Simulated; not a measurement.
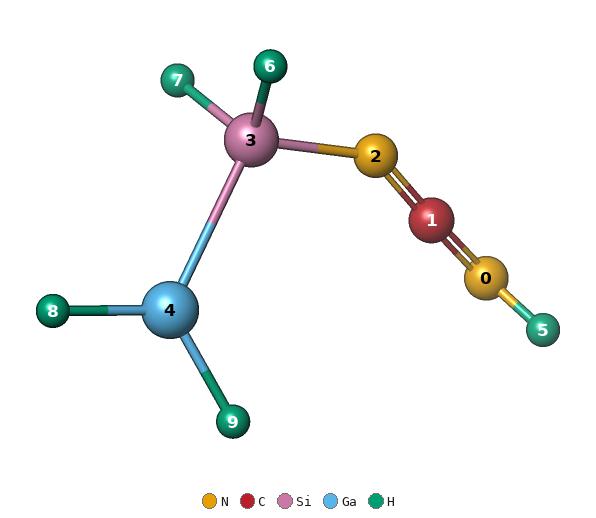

The picture shows the input geometry. Atoms are numbered from 0, in the order of the input.

Input file:

```yaml
crystal:
  periodic: [false, false, false]
  atoms:
    - {symbol: N, position_ang: [0.962719, 0.790270, 2.701771]}
    - {symbol: C, position_ang: [0.858248, 0.034452, 1.751969]}
    - {symbol: N, position_ang: [0.690947, -0.810543, 0.910712]}
    - {symbol: Si, position_ang: [-0.180754, -1.171316, -0.536581]}
    - {symbol: Ga, position_ang: [-0.960449, 0.787770, -1.724851]}
    - {symbol: H, position_ang: [1.645852, 1.530184, 2.721242]}
    - {symbol: H, position_ang: [0.729681, -1.970046, -1.402488]}
    - {symbol: H, position_ang: [-1.314773, -2.061916, -0.163093]}
    - {symbol: H, position_ang: [-1.862642, 0.634191, -3.004736]}
    - {symbol: H, position_ang: [-0.568829, 2.236946, -1.253947]}
basis:
  gaussian: {orbitals: def2-SVP}
hamiltonian: {xc: {name: PBE}}
md: {timestep: 2 fs, n_steps: 30, ensemble: nve, temperature: 300, initial_velocities: maxwell_boltzmann, seed: 506}
```

It was started with:

```sh
dft run in.yaml --threads 2 --pin off --events-out ev --progress --plain --max-ram 32768MiB --backend cpu
```

Result (its end):

```
mean field -64324.23747492 eV, -2363.8721266691 hartree, gradient 1.1e-5 eV, S^2 0.000000; 1 other end points of the search recorded, 0 dependent functions left out
the calculation of the forces begins
reference -64324.23751850 eV, -2363.8721282708 hartree; 35, 35 occupied and 82, 82 virtual orbitals, 1343 factors
md step    30: t =    60.00 fs  T =   201.5 K  F+E_penalty+E_count = -64324.23747492 eV  E_kin = 0.208406 eV  conserved = -64324.02906941 eV  (30 SCF iters)
Total energy: -64324.23751850 eV, -2363.8721282708 hartree
Atom 0 at     1.105090     0.789761     2.786184 Å, force    -1.452396    -1.328308    -1.206864 eV/Å
Atom 1 at     0.830056     0.095162     1.787668 Å, force     0.285330    -0.243839    -0.260859 eV/Å
Atom 2 at     0.501470    -0.655884     0.860915 Å, force     0.718180     1.254491     2.679215 eV/Å
Atom 3 at    -0.166514    -1.247258    -0.576154 Å, force    -0.955946     0.064375    -1.021490 eV/Å
Atom 4 at    -0.963685     0.781418    -1.724717 Å, force    -0.007012    -0.092544    -0.268066 eV/Å
Atom 5 at     1.957975     1.283945     2.943462 Å, force     0.864151     0.465970     0.082864 eV/Å
Atom 6 at     0.944567    -1.867988    -1.324180 Å, force     0.416983    -0.256292    -0.378323 eV/Å
Atom 7 at    -1.186119    -2.364623    -0.381104 Å, force     0.139181     0.270082     0.161696 eV/Å
Atom 8 at    -1.520412     0.859073    -3.238221 Å, force     0.064656    -0.010751     0.305420 eV/Å
Atom 9 at    -0.749103     2.148765    -0.916037 Å, force    -0.073127    -0.123183    -0.093594 eV/Å
Dipole moment:     0.182244     0.067350    -0.089528 e Å
```

Self-consistency was reached.

Run time: the run behind this (10 atoms in its input) took 56 s of wall time on 2 threads of AMD EPYC 7R13. The host was shared with other jobs. The program was a development build.
